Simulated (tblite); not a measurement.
## Geometry relaxation of AlBH6O6 (part 1 of 2)

- system: AlBH6O6, SMILES OB(O)[OH+][Al-]([OH])([OH])[OH]
- method: GFN2-xTB geometry optimisation, gas phase (tblite 0.8.0)

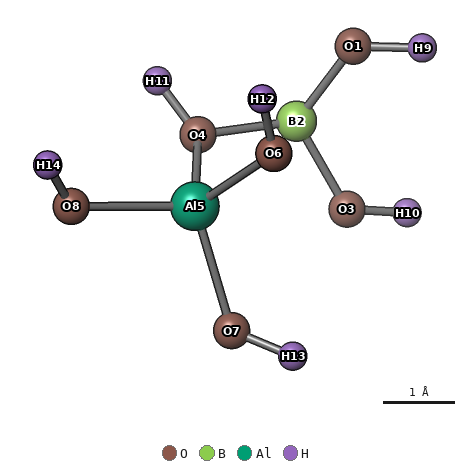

Figure 1. The starting structure (ball-and-stick view, seen at a tilt; atoms are numbered from 1 in the order of the input). Sticks mark near contacts. Bond lengths as drawn: Al–O 1.86 to 1.88 Å, B–O 1.47 to 1.52 Å and H–O 0.95 to 0.98 Å.

### Input file
```
{"job": {"kind": "relax", "xc": "GFN2-xTB", "basis": "xTB"}, "charge": 0, "multiplicity": 1}
O     -0.908116     0.734945     2.313839
B     -0.689824     1.494022     1.071976
O      0.724897     1.828642     0.709863
O     -1.611845     1.136939    -0.086306
Al    -1.093825    -0.397418    -1.034895
O     -0.929679    -1.843854     0.116871
O      0.534852    -0.073052    -1.908716
O     -2.408491    -0.785718    -2.309340
H     -0.197227     0.517205     2.955514
H      1.408719     2.113521     1.303629
H     -2.547931     1.260192     0.079580
H     -1.633086    -2.356550     0.500320
H      1.385557    -0.403441    -1.604617
H     -3.118757    -1.423484    -2.194196
```

The first line tells a small driver script what to run in tblite; the rest is the geometry in Å.

Launch command:
```bash
OMP_NUM_THREADS=1 python <driver script> task.json out
```

### The program's output
```
step      E/eV     max force
  0    -815.84311    4.475
  1    -816.91553    2.970
  2    -817.89606    4.086
  3    -818.14251    1.106
  4    -818.23967    0.833
  5    -818.28972    0.778
  6    -818.32714    0.530
  7    -818.37006    0.594
  8    -818.39559    0.414
  9    -818.41498    0.358
 10    -818.43019    0.389
 11    -818.45226    0.441
 12    -818.47779    0.431
 13    -818.49731    0.386
 14    -818.51052    0.327
 15    -818.52271    0.367
 16    -818.53970    0.433
 17    -818.55856    0.500
 18    -818.57677    0.356
 19    -818.58636    0.406
 20    -818.59374    0.352
 21    -818.60063    0.275
 22    -818.60943    0.286
 23    -818.61494    0.286
 24    -818.62802    0.371
 25    -818.64250    0.364
 26    -818.65323    0.434
 27    -818.65707    0.404
 28    -818.66499    0.303
 29    -818.67070    0.345
 30    -818.68043    0.418
 31    -818.68721    0.280
 32    -818.69513    0.535
 33    -818.70617    0.429
 34    -818.71192    0.381
 35    -818.72251    0.193
 36    -818.73643    0.236
 37    -818.74244    0.174
 38    -818.74466    0.137
 39    -818.74660    0.237
 40    -818.74936    0.214
 41    -818.75219    0.328
 42    -818.75502    0.179
 43    -818.75720    0.122
 44    -818.75954    0.142
 45    -818.76230    0.173
 46    -818.76442    0.128
 47    -818.76557    0.092
 48    -818.76668    0.109
 49    -818.76799    0.116
 50    -818.77052    0.118
 51    -818.77149    0.074
 52    -818.77213    0.080
 53    -818.77260    0.076
 54    -818.77348    0.085
 55    -818.77474    0.087
 56    -818.77617    0.066
 57    -818.77725    0.071
 58    -818.77807    0.072
 59    -818.77894    0.098
 60    -818.78039    0.107
 61    -818.78253    0.132
 62    -818.78536    0.278
 63    -818.78791    0.179
 64    -818.79067    0.238
 65    -818.79239    0.219
 66    -818.79394    0.086
 67    -818.79452    0.090
 68    -818.79514    0.112
 69    -818.79583    0.111
 70    -818.79745    0.124
 71    -818.80123    0.102
 72    -818.80351    0.105
 73    -818.80346    0.253
 74    -818.80515    0.083
 75    -818.80555    0.058
 76    -818.80599    0.053
 77    -818.80650    0.078
 78    -818.80725    0.108
 79    -818.80837    0.101
 80    -818.80959    0.092
 81    -818.81057    0.089
 82    -818.81122    0.089
 83    -818.81174    0.078
 84    -818.81231    0.103
 85    -818.81304    0.114
 86    -818.81393    0.108
 87    -818.81480    0.088
 88    -818.81505    0.053
 89    -818.81527    0.038
 90    -818.81545    0.037
 91    -818.81564    0.050
 92    -818.81592    0.042
 93    -818.81625    0.058
 94    -818.81661    0.069
 95    -818.81700    0.073
 96    -818.81740    0.051
 97    -818.81778    0.054
 98    -818.81805    0.053
 99    -818.81825    0.044
100    -818.81841    0.046
101    -818.81862    0.036
102    -818.81883    0.047
103    -818.81907    0.046
104    -818.81929    0.056
105    -818.81950    0.034
106    -818.81964    0.030
107    -818.81977    0.033
108    -818.81989    0.031
109    -818.82005    0.044
110    -818.82025    0.034
111    -818.82051    0.034
112    -818.82070    0.032
113    -818.82093    0.051
114    -818.82108    0.035
115    -818.82116    0.033
116    -818.82125    0.027
117    -818.82143    0.032
118    -818.82167    0.040
119    -818.82189    0.028
120    -818.82205    0.018
121    -818.82216    0.020
122    -818.82223    0.031
123    -818.82219    0.034
124    -818.82235    0.027
125    -818.82241    0.023
126    -818.82252    0.041
127    -818.82259    0.020
128    -818.82270    0.024
129    -818.82262    0.130
130    -818.82290    0.042
131    -818.82301    0.022
132    -818.82114    0.308
133    -818.82311    0.017
134    -818.82319    0.021
135    -818.82199    0.289
136    -818.82334    0.019
137    -818.82344    0.019
138    -818.82198    0.238
139    -818.82357    0.017
140    -818.82364    0.015
141    -818.82332    0.183
142    -818.82375    0.015
143    -818.82380    0.014
144    -818.82385    0.063
145    -818.82392    0.033
146    -818.82397    0.018
147    -818.82413    0.027
148    -818.82418    0.031
149    -818.82420    0.017
150    -818.82424    0.016
151    -818.82430    0.011
152    -818.82432    0.011
153    -818.82434    0.015
154    -818.82438    0.016
155    -818.82441    0.013
156    -818.82443    0.010
157    -818.82444    0.011
158    -818.82445    0.008
```

### Trajectory as extended XYZ (Å, eV, eV/Å), 28 frames, from step=0 to step=158
```
14
Properties=species:S:1:pos:R:3:forces:R:3 step=0 energy=-815.84311
O    -0.9081    0.7349    2.3138    0.2520   1.9590  -2.1370
B    -0.6898    1.4940    1.0720    3.1250  -3.1780   0.3900
O     0.7249    1.8286    0.7099   -4.3990  -0.2910   0.0610
O    -1.6118    1.1369   -0.0863    1.7030   1.1780   2.2920
Al   -1.0938   -0.3974   -1.0349    1.2630  -3.0620  -2.4350
O    -0.9297   -1.8439    0.1169   -0.3470   1.9490  -0.8530
O     0.5349   -0.0731   -1.9087   -1.7830  -0.2810   1.5820
O    -2.4085   -0.7857   -2.3093    0.9240   0.6400   1.8840
H    -0.1972    0.5172    2.9555   -0.6030   0.5590  -1.0290
H     1.4087    2.1135    1.3036   -0.1500  -0.1410   0.4610
H    -2.5479    1.2602    0.0796   -0.0100  -0.0360   0.0690
H    -1.6331   -2.3566    0.5003    0.1440   0.0800  -0.0820
H     1.3856   -0.4034   -1.6046   -0.6580   0.2120  -0.1490
H    -3.1188   -1.4235   -2.1942    0.5370   0.4130  -0.0540
14
Properties=species:S:1:pos:R:3:forces:R:3 step=6 energy=-818.32714
O    -0.9403    0.8090    2.2728    0.2840   0.0840  -0.4400
B    -0.5867    1.2772    1.0332    0.1460   0.1330   0.1480
O     0.5713    1.8890    0.6873   -0.1610  -0.1880   0.3090
O    -1.4929    1.1772   -0.0054    0.1420  -0.2710  -0.3540
Al   -1.0257   -0.6210   -1.1761   -0.0470   0.2500   0.0900
O    -0.9775   -1.7128    0.0876    0.2210  -0.0340   0.3500
O     0.4234   -0.1037   -1.7793    0.0900   0.0520  -0.0500
O    -2.3625   -0.7252   -2.1640   -0.1970   0.2750  -0.0940
H    -0.2348    0.5760    2.8810   -0.1670   0.2100  -0.1270
H     1.3015    2.0440    1.2967   -0.3940  -0.2530  -0.1130
H    -2.4377    1.2439    0.1372    0.1520  -0.1760   0.2600
H    -1.5819   -2.3199    0.4751   -0.1050  -0.1900   0.1730
H     1.3154   -0.3683   -1.6277    0.1510   0.0870  -0.0520
H    -3.0563   -1.3634   -2.2047   -0.1130   0.0200  -0.1000
14
Properties=species:S:1:pos:R:3:forces:R:3 step=12 energy=-818.47779
O    -0.9456    0.8068    2.1744   -0.1290  -0.1510   0.2410
B    -0.5727    1.2420    0.9531    0.2820   0.1360   0.2100
O     0.5635    1.8909    0.6739    0.1700  -0.0580  -0.1370
O    -1.4637    1.0751   -0.0720   -0.1280   0.1310  -0.3900
Al   -1.0440   -0.5909   -1.1268    0.0800  -0.2330  -0.0130
O    -0.9563   -1.6892    0.1828   -0.1520   0.1330  -0.2020
O     0.4274   -0.1175   -1.7571   -0.1040  -0.1220   0.1300
O    -2.4139   -0.6249   -2.1152    0.0840  -0.0500   0.2860
H    -0.2781    0.6803    2.8455   -0.0180   0.1080   0.0430
H     1.2396    1.9513    1.3450    0.0650  -0.0030   0.0340
H    -2.3692    1.1337    0.2194   -0.2850  -0.2260  -0.0550
H    -1.5581   -2.3427    0.5147    0.1380   0.0570   0.0110
H     1.3487   -0.3110   -1.6663   -0.0890   0.0900  -0.0780
H    -3.0624   -1.3019   -2.2580    0.0850   0.1890  -0.0790
14
Properties=species:S:1:pos:R:3:forces:R:3 step=18 energy=-818.57677
O    -0.9555    0.7857    2.1291   -0.1780   0.1860   0.1020
B    -0.5750    1.2505    0.9135    0.0190  -0.2160   0.0020
O     0.6148    1.8179    0.6536   -0.0630   0.1000  -0.0450
O    -1.4805    1.1058   -0.1216    0.0300   0.0110   0.3540
Al   -1.0353   -0.6164   -1.0964   -0.0350   0.1500   0.0180
O    -0.9840   -1.6578    0.2175    0.0660  -0.1210   0.1640
O     0.4244   -0.1758   -1.7124   -0.0120  -0.0010  -0.1460
O    -2.4517   -0.5659   -1.9735   -0.1130   0.0260  -0.0320
H    -0.3298    0.8094    2.8518   -0.0080  -0.0190  -0.0480
H     1.2413    1.8923    1.3744   -0.0280  -0.0620  -0.1010
H    -2.3691    0.9200    0.2034    0.2260  -0.0190  -0.1450
H    -1.4920   -2.3659    0.5771   -0.0150  -0.0750   0.1020
H     1.3610   -0.2211   -1.7415    0.1900   0.0370  -0.0530
H    -3.0535   -1.1767   -2.3614   -0.0790   0.0040  -0.1720
14
Properties=species:S:1:pos:R:3:forces:R:3 step=24 energy=-818.62802
O    -1.0094    0.8451    2.1659    0.2430   0.1220  -0.1150
B    -0.5734    1.2257    0.9360   -0.2840   0.1910  -0.1440
O     0.6104    1.7948    0.6388   -0.0920  -0.1630   0.2180
O    -1.4616    1.1074   -0.1088   -0.0260  -0.3020   0.1080
Al   -1.0342   -0.6144   -1.0794    0.0340  -0.0430  -0.0170
O    -0.9869   -1.6562    0.2498    0.0270   0.0280   0.0330
O     0.4308   -0.2241   -1.7349   -0.0240  -0.0650  -0.0700
O    -2.4934   -0.5610   -1.9002   -0.0760  -0.1110  -0.0690
H    -0.3558    0.8569    2.8629   -0.0720  -0.0320   0.1150
H     1.2503    1.8481    1.3466    0.0990   0.0260  -0.0330
H    -2.3330    0.8039    0.1637    0.0900   0.1060   0.0020
H    -1.4505   -2.3846    0.6359    0.0520   0.0620  -0.0080
H     1.3693   -0.1603   -1.7974   -0.0890   0.0170  -0.0200
H    -3.0473   -1.0795   -2.4652    0.1180   0.1660  -0.0010
14
Properties=species:S:1:pos:R:3:forces:R:3 step=30 energy=-818.68043
O    -1.0387    0.9285    2.1952    0.0450   0.0040   0.0210
B    -0.5937    1.2371    0.9513    0.0180  -0.0400   0.0470
O     0.6109    1.7540    0.6449    0.0000  -0.0660   0.0080
O    -1.4473    1.0270   -0.0985   -0.0490   0.0520   0.0220
Al   -1.0311   -0.6468   -1.0789    0.0210   0.0060   0.0460
O    -0.9759   -1.6351    0.2874    0.0310  -0.0360   0.0080
O     0.4194   -0.2958   -1.7866   -0.0180  -0.0560  -0.1090
O    -2.5264   -0.5811   -1.8376   -0.1220  -0.2300  -0.3270
H    -0.4004    0.9060    2.9063   -0.0480   0.0700   0.0180
H     1.2798    1.8063    1.3259   -0.0430   0.0200   0.0120
H    -2.3223    0.7177    0.1474    0.0380   0.0980   0.0740
H    -1.3899   -2.3827    0.6901    0.0440   0.0050  -0.0070
H     1.3385   -0.0977   -1.8580   -0.1020  -0.0170  -0.0030
H    -3.0077   -0.9355   -2.5753    0.1840   0.1890   0.1910
14
Properties=species:S:1:pos:R:3:forces:R:3 step=36 energy=-818.73643
O    -1.0634    1.0192    2.2437   -0.0830  -0.0570   0.1500
B    -0.5957    1.2235    0.9909    0.0100  -0.0440   0.0310
O     0.6247    1.6663    0.6471    0.1820   0.0120   0.0190
O    -1.4485    0.9906   -0.0536   -0.0850  -0.0310  -0.1180
Al   -1.0275   -0.7092   -1.0821   -0.1110   0.0820  -0.1150
O    -0.9224   -1.6273    0.3266   -0.0490  -0.0520  -0.0310
O     0.3659   -0.4061   -1.9352   -0.0430   0.0560   0.0390
O    -2.5226   -0.6911   -1.8514    0.1440  -0.0900   0.1650
H    -0.4679    1.0029    2.9923    0.0050   0.1040  -0.1260
H     1.2918    1.7896    1.3216   -0.0700  -0.0190   0.0030
H    -2.3342    0.7128    0.1930    0.0720   0.0650   0.0720
H    -1.3022   -2.3863    0.7431    0.0600   0.0070  -0.0220
H     1.2418   -0.0542   -1.9205   -0.0470  -0.0510   0.0060
H    -2.9247   -0.7288   -2.7021    0.0160   0.0180  -0.0740
14
Properties=species:S:1:pos:R:3:forces:R:3 step=42 energy=-818.75502
O    -1.0796    1.0128    2.2351    0.0280   0.1020  -0.0260
B    -0.5895    1.2083    0.9866    0.0520  -0.0400  -0.0340
O     0.6470    1.6282    0.6579   -0.0950  -0.0140   0.0340
O    -1.4493    0.9794   -0.0529   -0.0510   0.0480  -0.0540
Al   -1.0421   -0.7108   -1.0861   -0.0060  -0.0580  -0.0210
O    -0.9204   -1.6268    0.3189   -0.0200  -0.0290   0.0160
O     0.3346   -0.3987   -1.9589    0.0190   0.0950   0.0040
O    -2.5271   -0.7463   -1.8541   -0.1200  -0.0250  -0.1310
H    -0.4762    1.0830    2.9695    0.0460   0.0190   0.1300
H     1.2790    1.7780    1.3575    0.0560  -0.0230   0.0430
H    -2.3279    0.7399    0.2501   -0.0070  -0.0190  -0.0530
H    -1.2610   -2.3979    0.7446    0.0390  -0.0190  -0.0190
H     1.2170   -0.0655   -1.9293   -0.0090  -0.0360   0.0010
H    -2.8893   -0.6817   -2.7254    0.0670  -0.0010   0.1110
14
Properties=species:S:1:pos:R:3:forces:R:3 step=48 energy=-818.76668
O    -1.0818    1.0657    2.2530   -0.0280   0.0150  -0.0590
B    -0.5881    1.1965    0.9945    0.0440   0.0970   0.0230
O     0.6604    1.5925    0.6788   -0.0650  -0.0470  -0.0550
O    -1.4521    0.9725   -0.0477    0.0500  -0.0150   0.0840
Al   -1.0614   -0.7379   -1.1066    0.0420   0.0440   0.0890
O    -0.9224   -1.6319    0.3108    0.0040  -0.0100  -0.0450
O     0.2986   -0.3613   -1.9872   -0.0530   0.0150   0.0120
O    -2.5541   -0.8056   -1.8680    0.0650  -0.0030   0.0740
H    -0.4800    1.1493    2.9899    0.0050   0.0180   0.0130
H     1.2868    1.7538    1.3825   -0.0180  -0.0470   0.0080
H    -2.3355    0.7559    0.2587    0.0060  -0.0200  -0.0460
H    -1.2067   -2.4208    0.7441    0.0160  -0.0340  -0.0200
H     1.1998   -0.0846   -1.9410   -0.0260  -0.0200   0.0090
H    -2.8485   -0.6423   -2.7483   -0.0440   0.0070  -0.0870
14
Properties=species:S:1:pos:R:3:forces:R:3 step=54 energy=-818.77348
O    -1.0883    1.1152    2.2607    0.0020   0.0220   0.0200
B    -0.5900    1.2123    1.0011   -0.0510  -0.0450   0.0310
O     0.6662    1.5649    0.6792    0.0540   0.0070   0.0040
O    -1.4449    0.9626   -0.0404    0.0000  -0.0100   0.0070
Al   -1.0710   -0.7327   -1.0958    0.0330  -0.0020   0.0030
O    -0.9260   -1.6495    0.3018    0.0200   0.0110   0.0090
O     0.2685   -0.3206   -1.9884   -0.0040  -0.0220  -0.0200
O    -2.5563   -0.8199   -1.8711    0.0160   0.0490   0.0270
H    -0.4867    1.1984    3.0003   -0.0500   0.0260  -0.0640
H     1.2880    1.7104    1.3908    0.0190  -0.0110  -0.0260
H    -2.3338    0.7404    0.2410   -0.0340   0.0160   0.0400
H    -1.1652   -2.4536    0.7332    0.0040  -0.0420  -0.0210
H     1.1847   -0.1020   -1.9456    0.0180   0.0100   0.0050
H    -2.8299   -0.6240   -2.7532   -0.0270  -0.0100  -0.0170
14
Properties=species:S:1:pos:R:3:forces:R:3 step=60 energy=-818.78039
O    -1.1211    1.1852    2.2597   -0.0090   0.0120   0.0480
B    -0.5965    1.2059    1.0107    0.0510   0.0180  -0.0470
O     0.6736    1.5138    0.6859   -0.0500  -0.0580   0.0010
O    -1.4497    0.9270   -0.0215   -0.0440   0.0010  -0.0350
Al   -1.0672   -0.7429   -1.0859   -0.0510   0.0130  -0.0410
O    -0.9101   -1.6666    0.3117   -0.0110  -0.0220  -0.0540
O     0.2450   -0.3173   -2.0178    0.0560  -0.0280   0.0460
O    -2.5515   -0.7986   -1.8707    0.0040  -0.0060   0.0630
H    -0.5271    1.3005    2.9969    0.0180   0.0390   0.0980
H     1.3085    1.6502    1.3875   -0.0210   0.0020  -0.0060
H    -2.3445    0.7354    0.2686    0.0320   0.0210  -0.0150
H    -1.1002   -2.5078    0.6985    0.0210   0.0260  -0.0470
H     1.1616   -0.1016   -1.9562    0.0190   0.0090  -0.0100
H    -2.8056   -0.5812   -2.7538   -0.0160  -0.0260   0.0010
14
Properties=species:S:1:pos:R:3:forces:R:3 step=66 energy=-818.79394
O    -1.1606    1.3419    2.2742    0.0310   0.0380   0.0130
B    -0.6120    1.2010    1.0405   -0.0160  -0.0260   0.0310
O     0.6761    1.3702    0.7010    0.0160  -0.0050  -0.0140
O    -1.4625    0.8801    0.0181   -0.0050  -0.0150   0.0470
Al   -1.0717   -0.7367   -1.0856    0.0200  -0.0110  -0.0100
O    -0.9027   -1.7210    0.2638    0.0250   0.0060   0.0230
O     0.2367   -0.3010   -2.0219   -0.0290  -0.0160   0.0020
O    -2.5745   -0.7683   -1.8384    0.0130   0.0160  -0.0390
H    -0.5955    1.5254    3.0231    0.0110   0.0030  -0.0490
H     1.3338    1.5322    1.3740   -0.0210   0.0090   0.0550
H    -2.3715    0.7451    0.2917    0.0060   0.0110  -0.0150
H    -0.9574   -2.6086    0.5798   -0.0100  -0.0070  -0.0130
H     1.1587   -0.1090   -1.9737    0.0320   0.0190   0.0030
H    -2.7817   -0.5496   -2.7332   -0.0750  -0.0250  -0.0350
```
